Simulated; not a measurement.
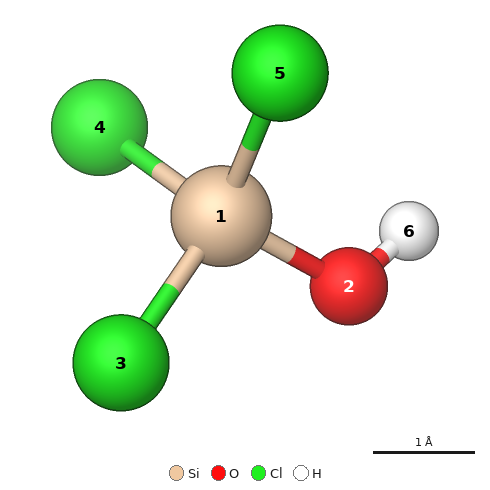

The view is orthographic, and the bar gives the scale. The computed structure is the end point of a PBE0-D4/def2-TZVP optimisation.

Write Cartesian coordinates in Å in the frame of the picture: x to the right, y up, z towards the viewer, origin at the mean of the atomic positions.

```xyz
6
Cl3HOSi
Si  -0.25   0.00   0.17
O    1.02  -0.70  -0.54
Cl  -1.25  -1.46   1.13
Cl  -1.47   0.88  -1.20
Cl   0.33   1.43   1.49
H    1.62  -0.15  -1.05
```

The PBE0-D4/def2-TZVP relaxation behind this (6 atoms in its input) took 15 s on one NVIDIA H100 GPU, with 5 threads of AMD EPYC 7R13. The host and GPU were shared, so the time is rough. The program was a development build.
